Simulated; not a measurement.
**C₂HSi+ (triplet): trial inputs and their diagnosis**

2 inputs are run for C₂HSi+ (triplet) as typed; the log has to tell whether the result can be used and what must change.

Computed with an electronic-structure code, Gaussian basis. Level: the settings change from run to run.

22 further runs of the same task are left out: 11 that didn't finish, 11 set aside as unsound or not needed.

### Step 1. The system

The geometry is a PBE0/def2-TZVP stationary point (not a proven minimum) of the parent state, kept for this charge and spin.

4 atoms, charge 1, spin multiplicity 3.

Atoms are counted from 1 here; the program's logs count them from 0.

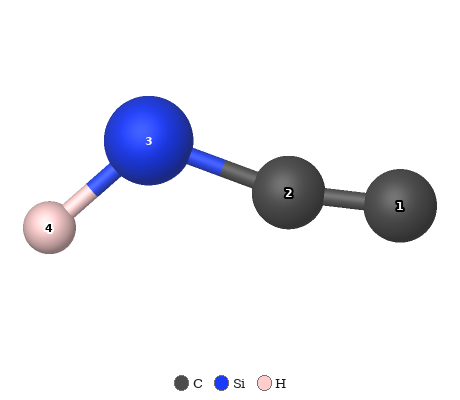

The structure; carbon dark grey, silicon blue, hydrogen pink; atoms are numbered from 1 in the order of the file.

### Step 2. Attempt 1

in.yaml reads:

```yaml
crystal:
  periodic: [false, false, false]
  atoms:
    - {symbol: C, position_ang: [0.000000, 0.010293, 1.919554]}
    - {symbol: C, position_ang: [0.000000, 0.134643, 0.648509]}
    - {symbol: Si, position_ang: [0.000000, -0.101792, -1.029371]}
    - {symbol: H, position_ang: [0.000000, 1.109295, -1.918604]}
basis:
  gaussian: {orbitals: STO-3G}
total_charge: 1
correlation: {active_space: {window: {electrons: 4, orbitals: 4}}}
accuracy: high
scf: {lower_state_search: light}
magnetization: {spin_polarized: true, initial_magnetization: 2}
```

Command:

```bash
> dft run in.yaml --threads 1 --pin off --events-out ev --progress --plain --max-ram 2393MiB
```

Log:

```text
Error: invalid value for `correlation.active_space`: it starts from restricted Hartree–Fock orbitals; set hamiltonian.xc: hf without magnetization.spin_polarized
```

Run time: 0.03 s. Hardware: 1 thread of Intel Xeon Platinum 8488C, shared host.

Diagnosis: The run was refused. An active space is asked on unrestricted orbitals. To mend it, drop spin_polarized: true.

### Step 3. Attempt 2

in.yaml reads:

```yaml
crystal:
  periodic: [false, false, false]
  atoms:
    - {symbol: C, position_ang: [0.000000, 0.010293, 1.919554]}
    - {symbol: C, position_ang: [0.000000, 0.134643, 0.648509]}
    - {symbol: Si, position_ang: [0.000000, -0.101792, -1.029371]}
    - {symbol: H, position_ang: [0.000000, 1.109295, -1.918604]}
basis:
  gaussian: {orbitals: cc-pVDZ}
total_charge: 1
magnetization: {spin_polarized: false, initial_magnetization: 2}
correlation: {method: fic_mrcisd_q, electrons: outside_noble_gas, active_space: {window: {electrons: 4, orbitals: 4}, places: [1, 2]}}
```

The command is unchanged.

Log:

```text
Error: invalid value for `correlation.active_space`: name one of window, places and ras
```

Wall time 0.03 s (1 thread of Intel Xeon Platinum 8488C, shared host).

Diagnosis: The run was refused. The active space is defined twice. To mend it, keep one definition.

### Step 4. Summary

```tsv
attempt	level	ended	cause	time
1	CASSCF(4,4)/STO-3G	refused	an active space is asked on unrestricted orbitals	0.03 s
2	MRCISD+Q(4,4)/cc-pVDZ	refused	the active space is defined twice	0.03 s
```

2 refused.
